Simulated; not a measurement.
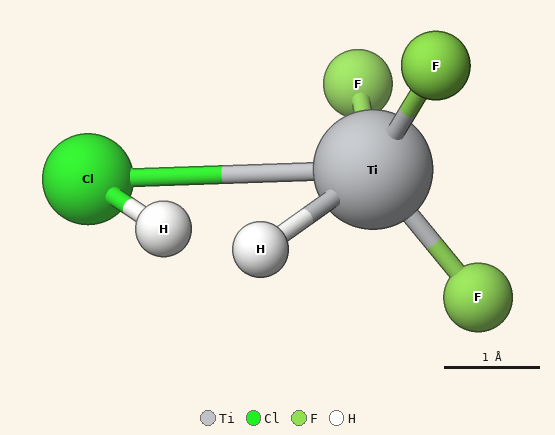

**Figure 1.** The input geometry (ball-and-stick view, seen at a tilt). Sticks mark near contacts.

## Molecular dynamics, with input and output: TiH2ClF3 (part 1 of 3)

TiH2ClF3, computed with RKS BLYP-D4/def2-mTZVP.

It belongs to a series of runs on one base structure; here: dynamics from the highest image of the converged band.

Log
```
Engine: dft, aarch64-unknown-linux-gnu
Functional definition: BLYP
  parameter beta = 0.0042
  parameter a = 0.04918
  parameter b = 0.132
  parameter c = 0.2533
  parameter d = 0.349
  exchange = b88_x(beta = beta)
  correlation = lyp_c(a = a, b = b, c = c, d = d)
1088 factors; their error is unknown
mean field evaluation 1: about -43822.6624 eV, gradient 7.4e1 eV
mean field evaluation 2: about -43377.1644 eV, gradient 5.7e2 eV
mean field evaluation 4: about -43826.4937 eV, gradient 5.1e1 eV
mean field evaluation 8: about -43830.6954 eV, gradient 5.5e-1 eV
mean field evaluation 16: about -43830.6860 eV, gradient 8.0e-4 eV
mean field -43830.68604486 eV, -1610.7480026426 hartree, gradient 6.3e-5 eV, S^2 0.000000; 0 other end points of the search recorded, 0 dependent functions left out
the calculation of the forces begins
reference -43830.68639163 eV, -1610.7480153861 hartree; 34, 34 occupied and 84, 84 virtual orbitals, 1088 factors
md step     0: t =     0.00 fs  T =   100.0 K  F+E_penalty+E_count = -43830.99257475 eV  E_kin = 0.064630 eV  conserved = -43830.92794475 eV  (32 SCF iters)
these checks for a lower state are left out or cut short: starts, cluster_reference, orbital_swaps, neighbouring_geometries, increment
1088 factors; their error is unknown
mean field -43830.68534682 eV, -1610.7479769899 hartree, gradient 2.0e-5 eV, S^2 0.000000; 0 other end points of the search recorded, 0 dependent functions left out
the calculation of the forces begins
reference -43830.68569355 eV, -1610.7479897322 hartree; 34, 34 occupied and 84, 84 virtual orbitals, 1088 factors
md step     1: t =     0.50 fs  T =    99.2 K  F+E_penalty+E_count = -43830.99204009 eV  E_kin = 0.064100 eV  conserved = -43830.92794032 eV  (34 SCF iters, 3 dispersion substeps)
[... from here on the SCF iterations and repeated set-up lines of each step are left out, up to the last step ...]
md step     2: t =     1.00 fs  T =    97.6 K  F+E_penalty+E_count = -43830.99104551 eV  E_kin = 0.063111 eV  conserved = -43830.92793457 eV  (34 SCF iters, 3 dispersion substeps)
md step     3: t =     1.50 fs  T =    95.5 K  F+E_penalty+E_count = -43830.98967255 eV  E_kin = 0.061744 eV  conserved = -43830.92792814 eV  (34 SCF iters, 3 dispersion substeps)
md step     4: t =     2.00 fs  T =    93.0 K  F+E_penalty+E_count = -43830.98801561 eV  E_kin = 0.060094 eV  conserved = -43830.92792162 eV  (34 SCF iters, 3 dispersion substeps)
md step     5: t =     2.50 fs  T =    90.1 K  F+E_penalty+E_count = -43830.98617338 eV  E_kin = 0.058258 eV  conserved = -43830.92791529 eV  (35 SCF iters, 3 dispersion substeps)
md step     6: t =     3.00 fs  T =    87.2 K  F+E_penalty+E_count = -43830.98424188 eV  E_kin = 0.056332 eV  conserved = -43830.92790967 eV  (34 SCF iters, 3 dispersion substeps)
md step     7: t =     3.50 fs  T =    84.2 K  F+E_penalty+E_count = -43830.98230733 eV  E_kin = 0.054402 eV  conserved = -43830.92790497 eV  (35 SCF iters, 3 dispersion substeps)
md step     8: t =     4.00 fs  T =    81.3 K  F+E_penalty+E_count = -43830.98044180 eV  E_kin = 0.052540 eV  conserved = -43830.92790146 eV  (34 SCF iters, 3 dispersion substeps)
md step     9: t =     4.50 fs  T =    78.6 K  F+E_penalty+E_count = -43830.97869951 eV  E_kin = 0.050800 eV  conserved = -43830.92789918 eV  (35 SCF iters, 3 dispersion substeps)
md step    10: t =     5.00 fs  T =    76.2 K  F+E_penalty+E_count = -43830.97711547 eV  E_kin = 0.049217 eV  conserved = -43830.92789807 eV  (35 SCF iters, 3 dispersion substeps)
md step    11: t =     5.50 fs  T =    74.0 K  F+E_penalty+E_count = -43830.97570604 eV  E_kin = 0.047808 eV  conserved = -43830.92789814 eV  (30 SCF iters, 3 dispersion substeps)
md step    12: t =     6.00 fs  T =    72.1 K  F+E_penalty+E_count = -43830.97447044 eV  E_kin = 0.046571 eV  conserved = -43830.92789910 eV  (30 SCF iters, 3 dispersion substeps)
md step    13: t =     6.50 fs  T =    70.4 K  F+E_penalty+E_count = -43830.97339458 eV  E_kin = 0.045494 eV  conserved = -43830.92790084 eV  (30 SCF iters, 3 dispersion substeps)
md step    14: t =     7.00 fs  T =    68.9 K  F+E_penalty+E_count = -43830.97245463 eV  E_kin = 0.044552 eV  conserved = -43830.92790264 eV  (29 SCF iters, 3 dispersion substeps)
md step    15: t =     7.50 fs  T =    67.6 K  F+E_penalty+E_count = -43830.97162314 eV  E_kin = 0.043719 eV  conserved = -43830.92790439 eV  (29 SCF iters, 3 dispersion substeps)
md step    16: t =     8.00 fs  T =    66.5 K  F+E_penalty+E_count = -43830.97087329 eV  E_kin = 0.042967 eV  conserved = -43830.92790590 eV  (30 SCF iters, 3 dispersion substeps)
md step    17: t =     8.50 fs  T =    65.4 K  F+E_penalty+E_count = -43830.97018333 eV  E_kin = 0.042277 eV  conserved = -43830.92790679 eV  (30 SCF iters, 3 dispersion substeps)
md step    18: t =     9.00 fs  T =    64.4 K  F+E_penalty+E_count = -43830.96954052 eV  E_kin = 0.041634 eV  conserved = -43830.92790679 eV  (30 SCF iters, 3 dispersion substeps)
md step    19: t =     9.50 fs  T =    63.5 K  F+E_penalty+E_count = -43830.96894394 eV  E_kin = 0.041038 eV  conserved = -43830.92790605 eV  (34 SCF iters, 3 dispersion substeps)
md step    20: t =    10.00 fs  T =    62.7 K  F+E_penalty+E_count = -43830.96840516 eV  E_kin = 0.040501 eV  conserved = -43830.92790456 eV  (30 SCF iters, 3 dispersion substeps)
md step    21: t =    10.50 fs  T =    62.0 K  F+E_penalty+E_count = -43830.96794801 eV  E_kin = 0.040046 eV  conserved = -43830.92790226 eV  (29 SCF iters, 3 dispersion substeps)
md step    22: t =    11.00 fs  T =    61.4 K  F+E_penalty+E_count = -43830.96760770 eV  E_kin = 0.039708 eV  conserved = -43830.92789955 eV  (28 SCF iters, 3 dispersion substeps)
md step    23: t =    11.50 fs  T =    61.2 K  F+E_penalty+E_count = -43830.96742734 eV  E_kin = 0.039531 eV  conserved = -43830.92789650 eV  (29 SCF iters, 3 dispersion substeps)
md step    24: t =    12.00 fs  T =    61.2 K  F+E_penalty+E_count = -43830.96745515 eV  E_kin = 0.039562 eV  conserved = -43830.92789342 eV  (30 SCF iters, 3 dispersion substeps)
md step    25: t =    12.50 fs  T =    61.7 K  F+E_penalty+E_count = -43830.96774020 eV  E_kin = 0.039850 eV  conserved = -43830.92789053 eV  (29 SCF iters, 3 dispersion substeps)
md step    26: t =    13.00 fs  T =    62.6 K  F+E_penalty+E_count = -43830.96832847 eV  E_kin = 0.040440 eV  conserved = -43830.92788809 eV  (30 SCF iters, 3 dispersion substeps)
md step    27: t =    13.50 fs  T =    64.0 K  F+E_penalty+E_count = -43830.96925896 eV  E_kin = 0.041373 eV  conserved = -43830.92788630 eV  (30 SCF iters, 3 dispersion substeps)
md step    28: t =    14.00 fs  T =    66.0 K  F+E_penalty+E_count = -43830.97056022 eV  E_kin = 0.042675 eV  conserved = -43830.92788525 eV  (31 SCF iters, 3 dispersion substeps)
md step    29: t =    14.50 fs  T =    68.6 K  F+E_penalty+E_count = -43830.97224797 eV  E_kin = 0.044363 eV  conserved = -43830.92788521 eV  (30 SCF iters, 3 dispersion substeps)
md step    30: t =    15.00 fs  T =    71.9 K  F+E_penalty+E_count = -43830.97432297 eV  E_kin = 0.046437 eV  conserved = -43830.92788620 eV  (30 SCF iters, 3 dispersion substeps)
md step    31: t =    15.50 fs  T =    75.6 K  F+E_penalty+E_count = -43830.97677027 eV  E_kin = 0.048882 eV  conserved = -43830.92788808 eV  (30 SCF iters, 3 dispersion substeps)
md step    32: t =    16.00 fs  T =    79.9 K  F+E_penalty+E_count = -43830.97955972 eV  E_kin = 0.051669 eV  conserved = -43830.92789078 eV  (30 SCF iters, 3 dispersion substeps)
md step    33: t =    16.50 fs  T =    84.7 K  F+E_penalty+E_count = -43830.98264726 eV  E_kin = 0.054753 eV  conserved = -43830.92789431 eV  (29 SCF iters, 3 dispersion substeps)
md step    34: t =    17.00 fs  T =    89.9 K  F+E_penalty+E_count = -43830.98597659 eV  E_kin = 0.058078 eV  conserved = -43830.92789841 eV  (31 SCF iters, 3 dispersion substeps)
md step    35: t =    17.50 fs  T =    95.3 K  F+E_penalty+E_count = -43830.98948235 eV  E_kin = 0.061580 eV  conserved = -43830.92790267 eV  (30 SCF iters, 3 dispersion substeps)
md step    36: t =    18.00 fs  T =   100.9 K  F+E_penalty+E_count = -43830.99309415 eV  E_kin = 0.065187 eV  conserved = -43830.92790718 eV  (31 SCF iters, 3 dispersion substeps)
md step    37: t =    18.50 fs  T =   106.5 K  F+E_penalty+E_count = -43830.99673970 eV  E_kin = 0.068828 eV  conserved = -43830.92791165 eV  (30 SCF iters, 3 dispersion substeps)
md step    38: t =    19.00 fs  T =   112.1 K  F+E_penalty+E_count = -43831.00034908 eV  E_kin = 0.072434 eV  conserved = -43830.92791558 eV  (34 SCF iters, 3 dispersion substeps)
md step    39: t =    19.50 fs  T =   117.5 K  F+E_penalty+E_count = -43831.00385937 eV  E_kin = 0.075941 eV  conserved = -43830.92791885 eV  (36 SCF iters, 3 dispersion substeps)
md step    40: t =    20.00 fs  T =   122.7 K  F+E_penalty+E_count = -43831.00721802 eV  E_kin = 0.079297 eV  conserved = -43830.92792119 eV  (35 SCF iters, 3 dispersion substeps)
md step    41: t =    20.50 fs  T =   127.6 K  F+E_penalty+E_count = -43831.01038645 eV  E_kin = 0.082464 eV  conserved = -43830.92792254 eV  (35 SCF iters, 3 dispersion substeps)
md step    42: t =    21.00 fs  T =   132.2 K  F+E_penalty+E_count = -43831.01334237 eV  E_kin = 0.085420 eV  conserved = -43830.92792270 eV  (27 SCF iters, 3 dispersion substeps)
md step    43: t =    21.50 fs  T =   136.4 K  F+E_penalty+E_count = -43831.01608180 eV  E_kin = 0.088160 eV  conserved = -43830.92792171 eV  (35 SCF iters, 3 dispersion substeps)
md step    44: t =    22.00 fs  T =   140.3 K  F+E_penalty+E_count = -43831.01861949 eV  E_kin = 0.090700 eV  conserved = -43830.92791956 eV  (35 SCF iters, 3 dispersion substeps)
md step    45: t =    22.50 fs  T =   144.0 K  F+E_penalty+E_count = -43831.02098844 eV  E_kin = 0.093072 eV  conserved = -43830.92791625 eV  (35 SCF iters, 3 dispersion substeps)
md step    46: t =    23.00 fs  T =   147.5 K  F+E_penalty+E_count = -43831.02323877 eV  E_kin = 0.095327 eV  conserved = -43830.92791215 eV  (36 SCF iters, 3 dispersion substeps)
md step    47: t =    23.50 fs  T =   150.9 K  F+E_penalty+E_count = -43831.02543447 eV  E_kin = 0.097527 eV  conserved = -43830.92790736 eV  (34 SCF iters, 3 dispersion substeps)
md step    48: t =    24.00 fs  T =   154.3 K  F+E_penalty+E_count = -43831.02765045 eV  E_kin = 0.099748 eV  conserved = -43830.92790225 eV  (34 SCF iters, 3 dispersion substeps)
md step    49: t =    24.50 fs  T =   157.9 K  F+E_penalty+E_count = -43831.02996795 eV  E_kin = 0.102071 eV  conserved = -43830.92789691 eV  (34 SCF iters, 3 dispersion substeps)
md step    50: t =    25.00 fs  T =   161.8 K  F+E_penalty+E_count = -43831.03247075 eV  E_kin = 0.104579 eV  conserved = -43830.92789173 eV  (34 SCF iters, 3 dispersion substeps)
md step    51: t =    25.50 fs  T =   166.1 K  F+E_penalty+E_count = -43831.03524008 eV  E_kin = 0.107353 eV  conserved = -43830.92788698 eV  (35 SCF iters, 3 dispersion substeps)
md step    52: t =    26.00 fs  T =   170.9 K  F+E_penalty+E_count = -43831.03835056 eV  E_kin = 0.110468 eV  conserved = -43830.92788300 eV  (34 SCF iters, 3 dispersion substeps)
md step    53: t =    26.50 fs  T =   176.4 K  F+E_penalty+E_count = -43831.04186587 eV  E_kin = 0.113986 eV  conserved = -43830.92787999 eV  (34 SCF iters, 3 dispersion substeps)
md step    54: t =    27.00 fs  T =   182.5 K  F+E_penalty+E_count = -43831.04583558 eV  E_kin = 0.117957 eV  conserved = -43830.92787819 eV  (35 SCF iters, 3 dispersion substeps)
md step    55: t =    27.50 fs  T =   189.4 K  F+E_penalty+E_count = -43831.05029215 eV  E_kin = 0.122415 eV  conserved = -43830.92787765 eV  (36 SCF iters, 3 dispersion substeps)
md step    56: t =    28.00 fs  T =   197.1 K  F+E_penalty+E_count = -43831.05524971 eV  E_kin = 0.127371 eV  conserved = -43830.92787868 eV  (36 SCF iters, 3 dispersion substeps)
md step    57: t =    28.50 fs  T =   205.5 K  F+E_penalty+E_count = -43831.06070273 eV  E_kin = 0.132822 eV  conserved = -43830.92788106 eV  (36 SCF iters, 3 dispersion substeps)
md step    58: t =    29.00 fs  T =   214.7 K  F+E_penalty+E_count = -43831.06662789 eV  E_kin = 0.138743 eV  conserved = -43830.92788460 eV  (26 SCF iters, 3 dispersion substeps)
md step    59: t =    29.50 fs  T =   224.5 K  F+E_penalty+E_count = -43831.07298757 eV  E_kin = 0.145099 eV  conserved = -43830.92788844 eV  (35 SCF iters, 3 dispersion substeps)
md step    60: t =    30.00 fs  T =   234.9 K  F+E_penalty+E_count = -43831.07973911 eV  E_kin = 0.151847 eV  conserved = -43830.92789213 eV  (36 SCF iters, 3 dispersion substeps)
md step    61: t =    30.50 fs  T =   245.9 K  F+E_penalty+E_count = -43831.08684664 eV  E_kin = 0.158952 eV  conserved = -43830.92789437 eV  (36 SCF iters, 3 dispersion substeps)
md step    62: t =    31.00 fs  T =   257.5 K  F+E_penalty+E_count = -43831.09429943 eV  E_kin = 0.166406 eV  conserved = -43830.92789388 eV  (36 SCF iters, 3 dispersion substeps)
md step    63: t =    31.50 fs  T =   269.6 K  F+E_penalty+E_count = -43831.10213072 eV  E_kin = 0.174241 eV  conserved = -43830.92788959 eV  (35 SCF iters, 3 dispersion substeps)
md step    64: t =    32.00 fs  T =   282.5 K  F+E_penalty+E_count = -43831.11043235 eV  E_kin = 0.182551 eV  conserved = -43830.92788130 eV  (36 SCF iters, 3 dispersion substeps)
md step    65: t =    32.50 fs  T =   296.3 K  F+E_penalty+E_count = -43831.11935678 eV  E_kin = 0.191487 eV  conserved = -43830.92786990 eV  (36 SCF iters, 3 dispersion substeps)
md step    66: t =    33.00 fs  T =   311.4 K  F+E_penalty+E_count = -43831.12910042 eV  E_kin = 0.201243 eV  conserved = -43830.92785761 eV  (35 SCF iters, 3 dispersion substeps)
md step    67: t =    33.50 fs  T =   328.1 K  F+E_penalty+E_count = -43831.13986657 eV  E_kin = 0.212019 eV  conserved = -43830.92784766 eV  (34 SCF iters, 3 dispersion substeps)
md step    68: t =    34.00 fs  T =   346.5 K  F+E_penalty+E_count = -43831.15181516 eV  E_kin = 0.223972 eV  conserved = -43830.92784331 eV  (35 SCF iters, 3 dispersion substeps)
md step    69: t =    34.50 fs  T =   367.0 K  F+E_penalty+E_count = -43831.16501565 eV  E_kin = 0.237170 eV  conserved = -43830.92784599 eV  (35 SCF iters, 3 dispersion substeps)
md step    70: t =    35.00 fs  T =   389.2 K  F+E_penalty+E_count = -43831.17942498 eV  E_kin = 0.251570 eV  conserved = -43830.92785491 eV  (35 SCF iters, 3 dispersion substeps)
md step    71: t =    35.50 fs  T =   413.2 K  F+E_penalty+E_count = -43831.19490238 eV  E_kin = 0.267036 eV  conserved = -43830.92786688 eV  (35 SCF iters, 3 dispersion substeps)
md step    72: t =    36.00 fs  T =   438.5 K  F+E_penalty+E_count = -43831.21126064 eV  E_kin = 0.283383 eV  conserved = -43830.92787722 eV  (34 SCF iters, 3 dispersion substeps)
md step    73: t =    36.50 fs  T =   464.9 K  F+E_penalty+E_count = -43831.22833654 eV  E_kin = 0.300455 eV  conserved = -43830.92788183 eV  (32 SCF iters, 3 dispersion substeps)
md step    74: t =    37.00 fs  T =   492.3 K  F+E_penalty+E_count = -43831.24605402 eV  E_kin = 0.318175 eV  conserved = -43830.92787916 eV  (34 SCF iters, 3 dispersion substeps)
md step    75: t =    37.50 fs  T =   520.8 K  F+E_penalty+E_count = -43831.26445519 eV  E_kin = 0.336586 eV  conserved = -43830.92786921 eV  (35 SCF iters, 3 dispersion substeps)
md step    76: t =    38.00 fs  T =   550.6 K  F+E_penalty+E_count = -43831.28369369 eV  E_kin = 0.355838 eV  conserved = -43830.92785525 eV  (34 SCF iters, 3 dispersion substeps)
md step    77: t =    38.50 fs  T =   582.0 K  F+E_penalty+E_count = -43831.30398670 eV  E_kin = 0.376145 eV  conserved = -43830.92784192 eV  (35 SCF iters, 3 dispersion substeps)
md step    78: t =    39.00 fs  T =   615.4 K  F+E_penalty+E_count = -43831.32554274 eV  E_kin = 0.397708 eV  conserved = -43830.92783434 eV  (35 SCF iters, 3 dispersion substeps)
md step    79: t =    39.50 fs  T =   650.9 K  F+E_penalty+E_count = -43831.34848267 eV  E_kin = 0.420646 eV  conserved = -43830.92783694 eV  (35 SCF iters, 3 dispersion substeps)
md step    80: t =    40.00 fs  T =   688.4 K  F+E_penalty+E_count = -43831.37277462 eV  E_kin = 0.444923 eV  conserved = -43830.92785163 eV  (35 SCF iters, 3 dispersion substeps)
md step    81: t =    40.50 fs  T =   727.7 K  F+E_penalty+E_count = -43831.39820706 eV  E_kin = 0.470330 eV  conserved = -43830.92787663 eV  (35 SCF iters, 3 dispersion substeps)
md step    82: t =    41.00 fs  T =   768.2 K  F+E_penalty+E_count = -43831.42442029 eV  E_kin = 0.496515 eV  conserved = -43830.92790559 eV  (35 SCF iters, 3 dispersion substeps)
md step    83: t =    41.50 fs  T =   809.3 K  F+E_penalty+E_count = -43831.45100730 eV  E_kin = 0.523079 eV  conserved = -43830.92792861 eV  (36 SCF iters, 3 dispersion substeps)
md step    84: t =    42.00 fs  T =   850.6 K  F+E_penalty+E_count = -43831.47766744 eV  E_kin = 0.549732 eV  conserved = -43830.92793532 eV  (36 SCF iters, 3 dispersion substeps)
md step    85: t =    42.50 fs  T =   891.9 K  F+E_penalty+E_count = -43831.50435771 eV  E_kin = 0.576437 eV  conserved = -43830.92792112 eV  (35 SCF iters, 3 dispersion substeps)
md step    86: t =    43.00 fs  T =   933.7 K  F+E_penalty+E_count = -43831.53135054 eV  E_kin = 0.603458 eV  conserved = -43830.92789262 eV  (36 SCF iters, 3 dispersion substeps)
md step    87: t =    43.50 fs  T =   976.7 K  F+E_penalty+E_count = -43831.55912212 eV  E_kin = 0.631255 eV  conserved = -43830.92786715 eV  (36 SCF iters, 3 dispersion substeps)
md step    88: t =    44.00 fs  T =  1021.5 K  F+E_penalty+E_count = -43831.58808354 eV  E_kin = 0.660220 eV  conserved = -43830.92786372 eV  (36 SCF iters, 3 dispersion substeps)
md step    89: t =    44.50 fs  T =  1068.2 K  F+E_penalty+E_count = -43831.61829381 eV  E_kin = 0.690403 eV  conserved = -43830.92789035 eV  (36 SCF iters, 3 dispersion substeps)
md step    90: t =    45.00 fs  T =  1116.2 K  F+E_penalty+E_count = -43831.64934729 eV  E_kin = 0.721411 eV  conserved = -43830.92793667 eV  (36 SCF iters, 3 dispersion substeps)
md step    91: t =    45.50 fs  T =  1164.4 K  F+E_penalty+E_count = -43831.68053563 eV  E_kin = 0.752556 eV  conserved = -43830.92798002 eV  (36 SCF iters, 3 dispersion substeps)
md step    92: t =    46.00 fs  T =  1211.8 K  F+E_penalty+E_count = -43831.71119370 eV  E_kin = 0.783194 eV  conserved = -43830.92800000 eV  (31 SCF iters, 3 dispersion substeps)
md step    93: t =    46.50 fs  T =  1258.0 K  F+E_penalty+E_count = -43831.74101617 eV  E_kin = 0.813027 eV  conserved = -43830.92798938 eV  (34 SCF iters, 3 dispersion substeps)
md step    94: t =    47.00 fs  T =  1303.1 K  F+E_penalty+E_count = -43831.77017074 eV  E_kin = 0.842214 eV  conserved = -43830.92795680 eV  (34 SCF iters, 3 dispersion substeps)
md step    95: t =    47.50 fs  T =  1348.1 K  F+E_penalty+E_count = -43831.79916920 eV  E_kin = 0.871249 eV  conserved = -43830.92791977 eV  (34 SCF iters, 3 dispersion substeps)
md step    96: t =    48.00 fs  T =  1393.6 K  F+E_penalty+E_count = -43831.82859012 eV  E_kin = 0.900693 eV  conserved = -43830.92789682 eV  (34 SCF iters, 3 dispersion substeps)
md step    97: t =    48.50 fs  T =  1440.3 K  F+E_penalty+E_count = -43831.85878919 eV  E_kin = 0.930889 eV  conserved = -43830.92790038 eV  (35 SCF iters, 3 dispersion substeps)
md step    98: t =    49.00 fs  T =  1488.1 K  F+E_penalty+E_count = -43831.88971436 eV  E_kin = 0.961783 eV  conserved = -43830.92793091 eV  (35 SCF iters, 3 dispersion substeps)
md step    99: t =    49.50 fs  T =  1536.3 K  F+E_penalty+E_count = -43831.92090086 eV  E_kin = 0.992924 eV  conserved = -43830.92797673 eV  (35 SCF iters, 3 dispersion substeps)
md step   100: t =    50.00 fs  T =  1583.9 K  F+E_penalty+E_count = -43831.95166087 eV  E_kin = 1.023645 eV  conserved = -43830.92801561 eV  (35 SCF iters, 3 dispersion substeps)
md step   101: t =    50.50 fs  T =  1629.9 K  F+E_penalty+E_count = -43831.98142407 eV  E_kin = 1.053400 eV  conserved = -43830.92802415 eV  (35 SCF iters, 3 dispersion substeps)
md step   102: t =    51.00 fs  T =  1674.3 K  F+E_penalty+E_count = -43832.01008482 eV  E_kin = 1.082091 eV  conserved = -43830.92799342 eV  (34 SCF iters, 3 dispersion substeps)
md step   103: t =    51.50 fs  T =  1717.8 K  F+E_penalty+E_count = -43832.03813216 eV  E_kin = 1.110194 eV  conserved = -43830.92793830 eV  (34 SCF iters, 3 dispersion substeps)
md step   104: t =    52.00 fs  T =  1761.6 K  F+E_penalty+E_count = -43832.06641137 eV  E_kin = 1.138517 eV  conserved = -43830.92789388 eV  (34 SCF iters, 3 dispersion substeps)
md step   105: t =    52.50 fs  T =  1806.8 K  F+E_penalty+E_count = -43832.09559558 eV  E_kin = 1.167704 eV  conserved = -43830.92789145 eV  (35 SCF iters, 3 dispersion substeps)
md step   106: t =    53.00 fs  T =  1853.3 K  F+E_penalty+E_count = -43832.12572025 eV  E_kin = 1.197786 eV  conserved = -43830.92793432 eV  (35 SCF iters, 3 dispersion substeps)
md step   107: t =    53.50 fs  T =  1900.3 K  F+E_penalty+E_count = -43832.15614126 eV  E_kin = 1.228147 eV  conserved = -43830.92799378 eV  (35 SCF iters, 3 dispersion substeps)
md step   108: t =    54.00 fs  T =  1946.4 K  F+E_penalty+E_count = -43832.18596300 eV  E_kin = 1.257931 eV  conserved = -43830.92803212 eV  (34 SCF iters, 3 dispersion substeps)
```

The BLYP-D4/def2-mTZVP dynamics run behind this (7 atoms in its input) needed 5.8 min of wall time on 4 threads of Arm Neoverse V1, with a peak memory of 0.17 GiB. Launch command: `dft run input.yaml --threads 4 --pin off --max-ram 5120MiB --backend cpu --events-out ev --progress --plain --runs-dir out`. The host was shared, so the time is rough. The program was a development build.
